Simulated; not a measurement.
# Offsets and T(E) for CaO/NaH, part 5 of 5

Is the second crystal in CaO/NaH a barrier for electrons, for holes, or both? The lead is CaO rock salt(001) and the layer set into it NaH rock salt(001), on a common net of side 3.422 Å (+0.2 % and +0.0 % against typed lattice constants near PBE's). Layer spacings come from each crystal relaxed along the normal on that net, and the joins take the mean spacing. The first steps treat the bulk crystals alone. r2SCAN has lattice constants of its own, so the true strain differs.

unnamed code; r2SCAN DFT, plane waves, PAW files (the session's first sound run).

So far. Step 14 (T(E) with relaxed joins, stack CaO 8 / NaH 7, barrier …): At the listed wavevectors the lead's channels close after +0.00 eV and open again at +4.20 eV (grid energies). At +4.40 eV, 0.2 eV over the upper of these grid energies, the mean transmission is 5.1e-19, and at -0.20 eV it is 0.22. In the worse lead the potential repeats within 3.6 meV, which the program lets pass. Step 15 (Band offsets on the relaxed joins): The valence offset is -0.05 eV.

### 16. The same cell, other settings: kpoints.mp_grid.shift = [0.5, 0.5, 0.0]

This step: r2SCAN DFT, plane waves, PAW files; ballistic transmission by layer matching, the first crystal as both leads; changed: kpoints.mp_grid.shift = [0.5, 0.5, 0.0] (unnamed code).

System of this step: CaO (8) / NaH (2). The cell holds 20 atoms: 8 O, 8 Ca, 2 H and 2 Na. Its edges and angles: a = 3.422 Å, b = 3.422 Å, c = 23.859 Å, α = 90.0°, β = 90.0°, γ = 90.0°. Regions: 0: CaO, 16 atoms (8 O and 8 Ca); 1: NaH, 4 atoms (2 H and 2 Na). The structure's axis is c.

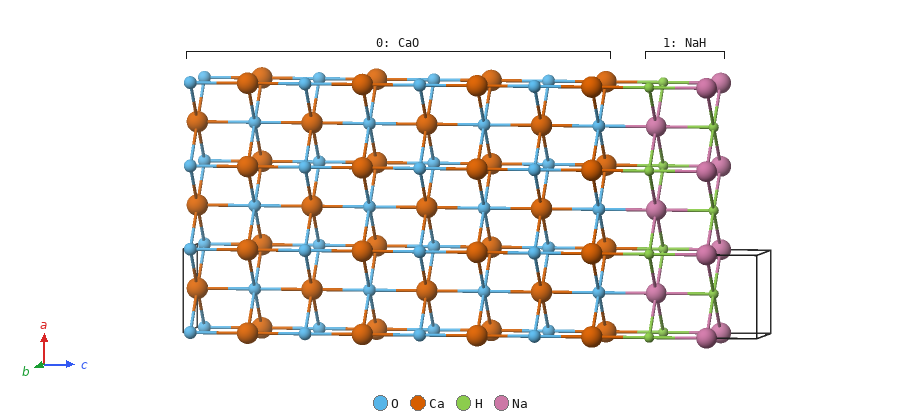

The cell of this step (oxygen blue, calcium orange, hydrogen green, sodium pink). 3×1×1 cells are drawn. Some periodic images of atoms are drawn too.

This run repeats an earlier one, its twin (the barrier run, CaO 8 / NaH 2), with one setting changed (kpoints.mp_grid.shift; files written aside). It is meant to test whether the SCF mesh is converged. Where the input is shown as a difference, that is against the step before, not the twin.

The input, input.yaml:

```yaml
crystal:
  lattice:
    - [3.422, 0.0, 0.0]
    - [0.0, 3.422, 0.0]
    - [0.0, 0.0, 23.8592133158]
  atoms:
    - { symbol: O, position: [0.0, 0.0, 0.0] }
    - { symbol: Ca, position: [0.5, 0.5, 0.0] }
    - { symbol: O, position: [0.5, 0.5, 0.099998453] }
    - { symbol: Ca, position: [0.0, 0.0, 0.099998453] }
    - { symbol: O, position: [0.0, 0.0, 0.199996906] }
    - { symbol: Ca, position: [0.5, 0.5, 0.199996906] }
    - { symbol: O, position: [0.5, 0.5, 0.299995359] }
    - { symbol: Ca, position: [0.0, 0.0, 0.299995359] }
    - { symbol: O, position: [0.0, 0.0, 0.399993812] }
    - { symbol: Ca, position: [0.5, 0.5, 0.399993812] }
    - { symbol: O, position: [0.5, 0.5, 0.499992265] }
    - { symbol: Ca, position: [0.0, 0.0, 0.499992265] }
    - { symbol: O, position: [0.0, 0.0, 0.599990718] }
    - { symbol: Ca, position: [0.5, 0.5, 0.599990718] }
    - { symbol: O, position: [0.5, 0.5, 0.699989171] }
    - { symbol: Ca, position: [0.0, 0.0, 0.699989171] }
    - { symbol: H, position: [0.0, 0.0, 0.7999914915] }
    - { symbol: Na, position: [0.5, 0.5, 0.7999914915] }
    - { symbol: H, position: [0.5, 0.5, 0.8999976795] }
    - { symbol: Na, position: [0.0, 0.0, 0.8999976795] }
kpoints:
  mp_grid: { grid: [8, 8, 1], shift: [0.5, 0.5, 0.0] }
scf:
  occupations: { method: fixed }
  max_iter: 120
hamiltonian:
  xc: r2scan
output:
  eigenvalues: true
  transmission:
    leads: [[6, 8]]
    kpoints: [[0.0, 0.0]]
    e_range: [-1.5, 6.1]
    de: 0.1
  write_potential: true
  write_density: true
  volumetric_format: npy
```

The run is started by

```bash
$ dft run input.yaml --threads 4 --pin off --max-ram 10240MiB --backend cpu --events-out ev --progress --plain --runs-dir out
```

Numbers of over 12 decimals in the logs are rounded to 6 here.

The program printed:

```text
[...]
Crystal: 20 atoms, lattice volume = 279.393 Å³
Basis set: ecut = 500 eV, 7087 PW (Γ), exchange–correlation on 100×100×720 points (64 copies of the dense FFT grid, shifted against one another)
Bands: 94, of which v1, the nominal top of the filled ones, is band 74 counted from 1 (73 counted from 0)
Symmetry: 16 space group operations
[...]
k-points: 10 of 64
[...]
SCF iter   1: F=—  HF=-22162.158487 eV  |F-HF|=—  |Δ(HF+E_count)|=         —  Δρ=1.01e-2  dr2=3.94e-1  dr2_τ=4.69e-1  ethr=1.77e-3  ⟨swp⟩=5.3  Hψ=3321  notcnv=0  defer=171
[...]
SCF iter   8: F=-22162.711017 eV  HF=-22162.711017 eV  |F-HF|=7.09e-9  |Δ(HF+E_count)|=   3.28e-7  Δρ=3.78e-6  dr2=3.47e-8  dr2_τ=2.92e-9  ethr=6.76e-11  ⟨swp⟩=17.8  Hψ=5477  notcnv=0
SCF 1 converged in 8 iterations: F = -22162.711017 eV  dr2 = 3.47e-8
[...]
transmission: 4 of 38 steps passed
transmission: 12 of 38 steps passed
[...]
transmission: 38 of 38 steps passed
SCF converged after 8 iterations
Free energy (F): -22162.711017 eV
[...]
Internal energy: -22162.711017 eV  (E = F + TS)
E sigma→0 (E₀):  -22162.711017 eV
Fermi energy:    5.944070 eV
[...]
--- Band table (eV; the first three rows and the last of 10) ---
  k-point 0: bands = [... 70 lower, 5.8106, 5.9020, 5.9239, 5.9441, 10.4029, 10.5779, 10.8499, 11.2089, ... 16 higher]
  k-point 1: bands = [... 70 lower, 5.5908, 5.6684, 5.6817, 5.8359, 11.1719, 11.3245, 11.5541, 11.8621, ... 16 higher]
  k-point 2: bands = [... 70 lower, 5.3067, 5.3735, 5.4074, 5.6089, 11.5294, 11.8511, 12.3764, 12.3916, ... 16 higher]
  k-point 9: bands = [... 70 lower, 5.5346, 5.5567, 5.5729, 5.6265, 10.3257, 10.4731, 10.7065, 10.8236, ... 16 higher]
--- Transmission ---
  basis      : 121 plane waves across, 38 finite elements along
  points     : 1, as listed
[...]
channels       : 0.000000e0 a spin
[...]
slowest decay  : 0.3266 /Å at (0.0000, 0.0000)
  junction   : crystal 0 to crystal 0, 8.59 to 30.07 Å
    transmission   : 0.000000e0 a spin
[...]
```

Run time: 17 s. Hardware: 4 threads of Arm Neoverse V1, shared host; peak memory 1.4 GiB; 64 s of CPU time.

Numbers from this step:

```
free energy                      : -22162.7110 eV
Fermi energy                     : 5.944 eV
gap on the k-mesh                : 4.382 eV
potential step in the lower lead : 1.5 meV
```

One spin. Table of transmission, mean over the listed wavevectors by energy, zero at the highest filled level on the SCF mesh:

```tsv
energy (eV)	transmission, mean over the listed wavevectors
-1.500	0.0814
-1.000	0.191
-0.500	0.543
0.000	0.969
0.500	0
1.000	0
1.500	0
2.000	0
2.500	0
3.000	0
3.500	0
4.000	0
4.500	1.3e-5
5.000	4.3e-5
5.500	0.796
6.000	0.988
```

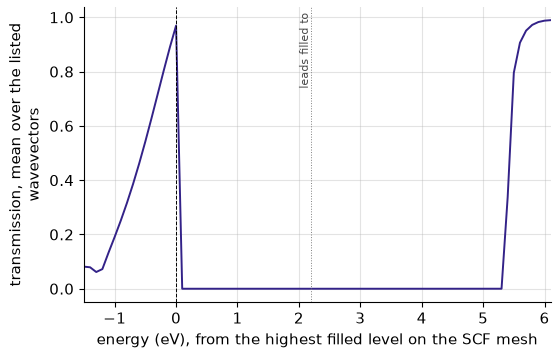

Transmission, mean over the listed wavevectors, plotted against energy.

The mean transmission between -1.50 and +6.10 eV is 0.175 against 0.182 in the twin: a change of -4 %, at 0.75 times the CPU time.

### 17. A check of the settings

This step: r2SCAN DFT, plane waves, PAW files; ballistic transmission by layer matching, the first crystal as both leads; changed: hamiltonian.pseudopotentials = {"kind": "paw", "source": "jth"}, scf.lower_state_search = "light" (unnamed code).

This run repeats an earlier one, its twin (the barrier run, CaO 8 / NaH 2), with three settings changed (scf.lower_state_search, hamiltonian.pseudopotentials.kind, hamiltonian.pseudopotentials.source; files written aside). It is meant to test how the run responds and how much rests on the atomic datasets. Where the input is shown as a difference, that is against the step before, not the twin.

input.yaml, as its differences from that of step 16:

```diff
@@ -27,3 +27,3 @@
 kpoints:
-  mp_grid: { grid: [8, 8, 1], shift: [0.5, 0.5, 0.0] }
+  mp_grid: { grid: [8, 8, 1] }
 scf:
@@ -31,4 +31,6 @@
   max_iter: 120
+  lower_state_search: light
 hamiltonian:
   xc: r2scan
+  pseudopotentials: { kind: paw, source: jth }
 output:
```

The program printed:

```text
Warning: <dir> the checks of this O dataset prove no rule for summing its radial tables, as where they were carried onto another mesh than they were made on, and Gregory's rule is taken, under which a leading mesh point left out moves its sums only by what lay on the interval it spanned. That does not make them correct, and they differ from Quantum ESPRESSO's on this file; a re-export a fraction of a mesh step off can move them. hamiltonian.pseudopotentials.radial_quadrature: simpson_from_first_knot sums it by `pw.x`'s rule; on a PAW file no value gives `pw.x`'s numbers. What more to know: hamiltonian.pseudopotentials.radial_quadrature, in the input reference
Warning: <dir> the checks of this Ca dataset prove no rule for summing its radial tables, as where they were carried onto another mesh than they were made on, and Gregory's rule is taken, under which a leading mesh point left out moves its sums only by what lay on the interval it spanned. That does not make them correct, and they differ from Quantum ESPRESSO's on this file; a re-export a fraction of a mesh step off can move them. hamiltonian.pseudopotentials.radial_quadrature: simpson_from_first_knot sums it by `pw.x`'s rule; on a PAW file no value gives `pw.x`'s numbers. What more to know: hamiltonian.pseudopotentials.radial_quadrature, in the input reference
Warning: <dir> the checks of this H dataset prove no rule for summing its radial tables, as where they were carried onto another mesh than they were made on, and Gregory's rule is taken, under which a leading mesh point left out moves its sums only by what lay on the interval it spanned. That does not make them correct, and they differ from Quantum ESPRESSO's on this file; a re-export a fraction of a mesh step off can move them. hamiltonian.pseudopotentials.radial_quadrature: simpson_from_first_knot sums it by `pw.x`'s rule; on a PAW file no value gives `pw.x`'s numbers. What more to know: hamiltonian.pseudopotentials.radial_quadrature, in the input reference
Warning: <dir> the checks of this Na dataset prove no rule for summing its radial tables, as where they were carried onto another mesh than they were made on, and Gregory's rule is taken, under which a leading mesh point left out moves its sums only by what lay on the interval it spanned. That does not make them correct, and they differ from Quantum ESPRESSO's on this file; a re-export a fraction of a mesh step off can move them. hamiltonian.pseudopotentials.radial_quadrature: simpson_from_first_knot sums it by `pw.x`'s rule; on a PAW file no value gives `pw.x`'s numbers. What more to know: hamiltonian.pseudopotentials.radial_quadrature, in the input reference
[...]
Crystal: 20 atoms, lattice volume = 279.393 Å³
Basis set: ecut = 1440 eV, 34719 PW (Γ), exchange–correlation on 180×180×1200 points (64 copies of the dense FFT grid, shifted against one another)
Bands: 94, of which v1, the nominal top of the filled ones, is band 74 counted from 1 (73 counted from 0)
Symmetry: 16 space group operations
[...]
k-points: 15 of 64
[...]
SCF iter   1: F=—  HF=-22163.988861 eV  |F-HF|=—  |Δ(HF+E_count)|=         —  Δρ=9.43e-2  dr2=2.16e1  dr2_τ=4.79e-1  ethr=3.10e-3  ⟨swp⟩=5.0  Hψ=5961  notcnv=0  defer=246
[...]
SCF iter  10: F=-22160.805192 eV  HF=-22160.805192 eV  |F-HF|=8.26e-9  |Δ(HF+E_count)|=   2.28e-7  Δρ=3.37e-6  dr2=2.31e-8  dr2_τ=6.50e-9  ethr=6.76e-11  ⟨swp⟩=17.0  Hψ=7675  notcnv=0
SCF 1 converged in 10 iterations: F = -22160.805192 eV  dr2 = 2.31e-8
[...]
transmission: 6 of 55 steps passed
transmission: 14 of 55 steps passed
[...]
transmission: 55 of 55 steps passed
SCF converged after 10 iterations
Free energy (F): -22160.805192 eV
[...]
Internal energy: -22160.805192 eV  (E = F + TS)
E sigma→0 (E₀):  -22160.805192 eV
Fermi energy:    6.002223 eV
[...]
--- Band table (eV; the first three rows and the last of 15) ---
  k-point 0: bands = [... 70 lower, 5.9750, 5.9916, 5.9916, 6.0022, 10.2085, 10.3897, 10.6722, 11.0450, ... 16 higher]
  k-point 1: bands = [... 70 lower, 5.7294, 5.8197, 5.8316, 5.9440, 10.6324, 10.8011, 11.0622, 11.4074, ... 16 higher]
  k-point 2: bands = [... 70 lower, 5.4762, 5.4806, 5.5143, 5.7662, 11.6810, 11.8163, 11.9270, 12.0371, ... 16 higher]
  k-point 14: bands = [... 70 lower, 5.6029, 5.6029, 5.6670, 5.6670, 10.2773, 10.2773, 10.6635, 10.6635, ... 16 higher]
--- Transmission ---
  basis      : 349 plane waves across, 55 finite elements along
  points     : 1, as listed
[...]
channels       : 0.000000e0 a spin
[...]
slowest decay  : 0.3249 /Å at (0.0000, 0.0000)
  junction   : crystal 0 to crystal 0, 8.35 to 29.82 Å
    transmission   : 0.000000e0 a spin
[...]
```

The job ended after 3 min (4 threads; peak memory 6.5 GiB).

Numbers from this step:

| Quantity | Value |
| --- | --- |
| free energy | -22160.8052 eV |
| Fermi energy | 6.002 eV |
| gap on the k-mesh | 4.206 eV |

One spin. The transmission, mean over the listed wavevectors by energy, zero at the highest filled level on the SCF mesh:

```tsv
energy (eV)	transmission, mean over the listed wavevectors
-1.500	0.0820
-1.000	0.214
-0.500	0.580
-0.100	0.931
0.000	0
0.500	0
1.000	0
1.500	0
2.000	0
2.500	0
3.000	0
3.500	0
4.000	0
4.500	1.4e-5
5.000	4.0e-5
5.500	0.833
6.000	0.987
```

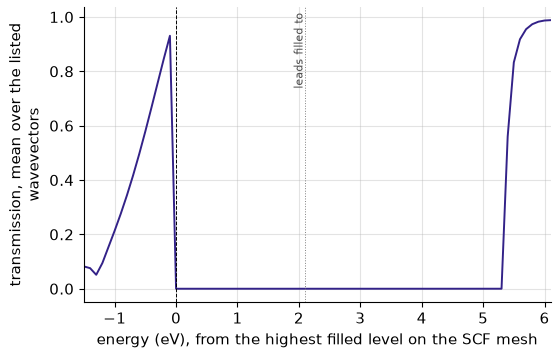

Transmission, mean over the listed wavevectors against energy.

The mean transmission between -1.50 and +6.10 eV is 0.171 against 0.182 in the twin: a change of -6 %, at 8.2 times the CPU time.

### 18. What came out

```
valence-band offset (barrier less lead)    : -0.202 eV
conduction-band offset (barrier less lead) : 0.0195 eV
valence-band offset, relaxed joins         : -0.0541 eV
conduction-band offset, relaxed joins      : 0.167 eV
```

**Reading.** On joins as laid the valence offset is -0.20 eV and the conduction offset +0.02 eV. One of the offsets is close to zero. Relaxing the joins leaves the cell's gap unchanged within 5 meV. The offsets join the lowest edges, whatever their valley, so carriers of one wavevector can meet a higher barrier. On relaxed joins the offsets are -0.05 and +0.17 eV, of the same type. r2SCAN still narrows gaps, if less than LDA and GGA do, and that error enters the offsets. The transmission is the mean over the listed wavevectors alone, without spin-orbit coupling.

[Logs are printed without paths, hosts, clocks, repeated set-up lines and the standing remarks that a program may print on its own settings, such as how far it seeks lower states.]

[Hosts, paths, dates, database ids (printed as entryN), source tags and the programs' standing remarks are cut or masked in the printed files.]
